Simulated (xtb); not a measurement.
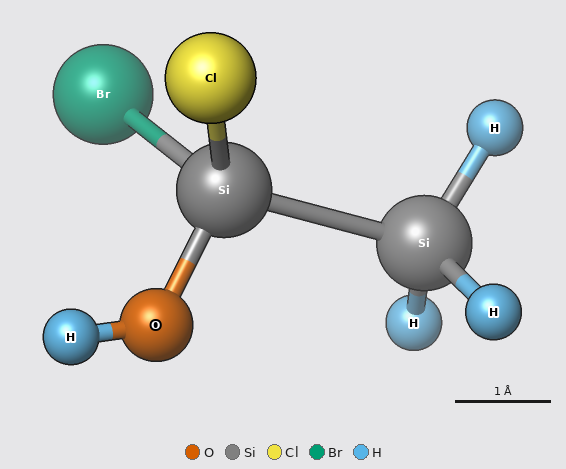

The input geometry (ball-and-stick view, seen at a tilt).

# Si2H4BrClO: frequency calculation (part 1 of 2)

System: Si2H4BrClO.
Method: GFN2-xTB (xtb 6.7.1 later snapshot).

The geometry was optimised with GFN2-xTB.

The input (struc.xyz):
```
9

O     -1.76783    -0.40709     0.14532
Si    -0.42128     0.37678     0.57944
Si     1.21611    -0.48946    -0.79480
Cl    -0.16547     0.20738     2.59688
Br    -0.84614     2.54779     0.21944
H     -2.64066    -0.26826     0.51135
H      2.49282     0.17645    -0.52837
H      1.36750    -1.92395    -0.55276
H      0.85345    -0.26593    -2.19360
```

Launch command:
```bash
xtb --hess --raman --ptb -- struc.xyz > out.txt
```

What the program printed:
```
* xtb version 6.7.1
   ID    Z sym.   atoms
    1    8 O      1
    2   14 Si     2, 3
    3   17 Cl     4
    4   35 Br     5
    5    1 H      6-9

           -------------------------------------------------
          |                Calculation Setup                |
           -------------------------------------------------

          program call               : xtb --hess --raman --ptb -- struc.xyz
          coordinate file            : struc.xyz
          omp threads                :                     1

           -------------------------------------------------
          |                 G F N 2 - x T B                 |
           -------------------------------------------------

      * Hamiltonian:
        H0-scaling (s, p, d)           1.850000    2.230000    2.230000
        zeta-weighting                 0.500000
      * Dispersion:
        s8                             2.700000
        a1                             0.520000
        a2                             5.000000
        s9                             5.000000
      * Repulsion:
        kExp                           1.500000    1.000000
        rExp                           1.000000
      * Coulomb:
        alpha                          2.000000
        third order                    shell-resolved
        anisotropic                    true
        a3                             3.000000
        a5                             4.000000
        cn-shift                       1.200000
        cn-exp                         4.000000
        max-rad                        5.000000

          ...................................................
          :                      SETUP                      :
          :.................................................:
          :  # basis functions                  48          :
          :  # atomic orbitals                  44          :
          :  # shells                           18          :
          :  # electrons                        32          :
          :  max. iterations                   250          :
          :  Hamiltonian                  GFN2-xTB          :
          :  restarted?                      false          :
          :  GBSA solvation                  false          :
          :  PC potential                    false          :
          :  electronic temp.          300.0000000     K    :
          :  accuracy                    1.0000000          :
          :  -> integral cutoff          0.2500000E+02      :
          :  -> integral neglect         0.1000000E-07      :
          :  -> SCF convergence          0.1000000E-05 Eh   :
          :  -> wf. convergence          0.1000000E-03 e    :
          :  Broyden damping             0.4000000          :
          :  net charge                          0          :
          :  unpaired electrons                  0          :
          ...................................................

 iter      E             dE          RMSdq      gap      omega  full diag
   1    -18.2848202 -0.182848E+02  0.751E+00    5.12       0.0  T
   2    -18.3843634 -0.995432E-01  0.425E+00    4.43       1.0  T
   3    -18.3930932 -0.872980E-02  0.218E+00    4.57       1.0  T
   4    -18.3903478  0.274538E-02  0.213E+00    4.61       1.0  T
   5    -18.4042737 -0.139258E-01  0.120E+00    4.65       1.0  T
   6    -18.4075220 -0.324828E-02  0.606E-01    4.68       1.0  T
   7    -18.4077138 -0.191847E-03  0.583E-01    4.66       1.0  T
   8    -18.4084350 -0.721179E-03  0.280E-01    4.68       1.0  T
   9    -18.4085939 -0.158959E-03  0.156E-01    4.68       1.0  T
  10    -18.4086767 -0.827421E-04  0.677E-02    4.69       1.0  T
  11    -18.4086838 -0.716095E-05  0.363E-02    4.69       1.0  T
  12    -18.4086883 -0.446624E-05  0.254E-02    4.69       1.3  T
  13    -18.4086899 -0.158720E-05  0.119E-02    4.69       2.8  T
  14    -18.4086900 -0.116915E-06  0.443E-03    4.69       7.5  T
  15    -18.4086901 -0.988458E-07  0.157E-03    4.69      21.2  T
  16    -18.4086901 -0.154120E-08  0.771E-04    4.69      43.2  T
  17    -18.4086901 -0.206267E-09  0.432E-04    4.69      77.2  T

   *** convergence criteria satisfied after 17 iterations ***

         #    Occupation            Energy/Eh            Energy/eV
      -------------------------------------------------------------
         1        2.0000           -1.0698064             -29.1109
       ...           ...                  ...                  ...
        10        2.0000           -0.4552237             -12.3873
        11        2.0000           -0.4538913             -12.3510
        12        2.0000           -0.4532295             -12.3330
        13        2.0000           -0.4472961             -12.1715
        14        2.0000           -0.4277928             -11.6408
        15        2.0000           -0.4230878             -11.5128
        16        2.0000           -0.4022936             -10.9470 (HOMO)
        17                         -0.2300401              -6.2597 (LUMO)
        18                         -0.2278394              -6.1998
        19                         -0.2104772              -5.7274
        20                         -0.1786000              -4.8600
        21                         -0.1691737              -4.6035
       ...                                ...                  ...
        44                          1.0230572              27.8388
      -------------------------------------------------------------
                  HL-Gap            0.1722535 Eh            4.6873 eV
             Fermi-level           -0.3161668 Eh           -8.6033 eV

 SCC (total)                   0 d,  0 h,  0 min,  0.011 sec
 SCC setup                      ...        0 min,  0.000 sec (  0.807%)
 Dispersion                     ...        0 min,  0.000 sec (  0.279%)
 classical contributions        ...        0 min,  0.000 sec (  0.070%)
 integral evaluation            ...        0 min,  0.001 sec ( 12.055%)
 iterations                     ...        0 min,  0.007 sec ( 64.813%)
 molecular gradient             ...        0 min,  0.002 sec ( 21.113%)
 printout                       ...        0 min,  0.000 sec (  0.729%)

         :::::::::::::::::::::::::::::::::::::::::::::::::::::
         ::                     SUMMARY                     ::
         :::::::::::::::::::::::::::::::::::::::::::::::::::::
         :: total energy             -18.329785566493 Eh    ::
         :: gradient norm              0.000029173943 Eh/a0 ::
         :: HOMO-LUMO gap              4.687255874527 eV    ::
         ::.................................................::
         :: SCC energy               -18.408674371054 Eh    ::
         :: -> isotropic ES            0.058119872844 Eh    ::
         :: -> anisotropic ES         -0.005067764780 Eh    ::
         :: -> anisotropic XC         -0.017692530295 Eh    ::
         :: -> dispersion             -0.008232365073 Eh    ::
         :: repulsion energy           0.078888804562 Eh    ::
         :: add. restraining           0.000000000000 Eh    ::
         :: total charge              -0.000000000000 e     ::
         :::::::::::::::::::::::::::::::::::::::::::::::::::::

           -------------------------------------------------
          |                Numerical Hessian                |
           -------------------------------------------------
step length          :   0.00500
SCC accuracy         :   0.30000
Hessian scale factor :   1.00000
frozen atoms in %    :   0.00000    0
RMS gradient         :   0.00003
estimated CPU  time      0.01 min
Hessian matrix computed using GFN2-xTB.

           -------------------------------------------------
          |                      P T B                      |
           -------------------------------------------------

                              @@@ @

Calculating vibrational intensities using PTB ...
estimated CPU  time      0.03 min
... done.

writing file <hessian>, containing the non-mass-weighted Hessian matrix in atomic units (Eₕ/Bohr²).

 projected vibrational frequencies (cm⁻¹)
eigval :       -0.00    -0.00    -0.00     0.00     0.00     0.00
eigval :       -9.00    77.37   100.45   139.01   182.74   207.36
eigval :      291.75   323.01   437.45   478.78   481.10   534.46
eigval :      753.89   772.18   775.25   779.63   903.29  2261.02
eigval :     2272.43  2281.21  3595.08
           -------------------------------------------------
          |                Property Printout                |
           -------------------------------------------------

    * Orbital Energies and Occupations

         #    Occupation            Energy/Eh            Energy/eV
      -------------------------------------------------------------
         1        2.0000           -1.0698042             -29.1109
       ...           ...                  ...                  ...
         4        2.0000           -0.7267815             -19.7767
         5        2.0000           -0.6517396             -17.7347
         6        2.0000           -0.5731135             -15.5952
         7        2.0000           -0.5192948             -14.1307
         8        2.0000           -0.5070548             -13.7977
         9        2.0000           -0.4612756             -12.5519
        10        2.0000           -0.4552221             -12.3872
        11        2.0000           -0.4538908             -12.3510
        12        2.0000           -0.4532286             -12.3330
        13        2.0000           -0.4472944             -12.1715
        14        2.0000           -0.4277918             -11.6408
        15        2.0000           -0.4230871             -11.5128
        16        2.0000           -0.4022915             -10.9469 (HOMO)
        17                         -0.2300378              -6.2596 (LUMO)
        18                         -0.2278377              -6.1998
        19                         -0.2104759              -5.7273
        20                         -0.1785979              -4.8599
        21                         -0.1691712              -4.6034
        22                         -0.1377906              -3.7495
        23                         -0.1041010              -2.8327
        24                         -0.0942565              -2.5649
        25                         -0.0523779              -1.4253
        26                         -0.0005267              -0.0143
        27                          0.0087013               0.2368
       ...                                ...                  ...
        44                          1.0230592              27.8389
      -------------------------------------------------------------
                  HL-Gap            0.1722537 Eh            4.6873 eV
             Fermi-level           -0.3161646 Eh           -8.6033 eV

     #   Z          covCN         q      C6AA      α(0)
     1   8          1.576    -0.476    22.438     6.392
     2  14          3.346     0.525   112.220    21.171
     3  14          3.700     0.410    99.417    19.096
     4  17          0.820    -0.295   108.487    15.934
     5  35          0.844    -0.214   190.779    22.270
     6   1          0.807     0.319     0.665     1.281
     7   1          0.918    -0.096     5.426     3.643
     8   1          0.919    -0.092     5.298     3.600
     9   1          0.919    -0.081     4.949     3.479

 Mol. C6AA /au·bohr⁶  :       3221.089414
 Mol. C8AA /au·bohr⁸  :     156820.603143
 Mol. α(0) /au        :         96.865700

Wiberg/Mayer (AO) data.
largest (>0.10) Wiberg bond orders for each atom

 ---------------------------------------------------------------------------
     #   Z sym  total        # sym  WBO       # sym  WBO       # sym  WBO
```

The xtb run behind this (9 atoms in its input) needed 2.1 s of wall time on one thread of Arm Neoverse V1. The host was shared with other jobs, which can slow a run.
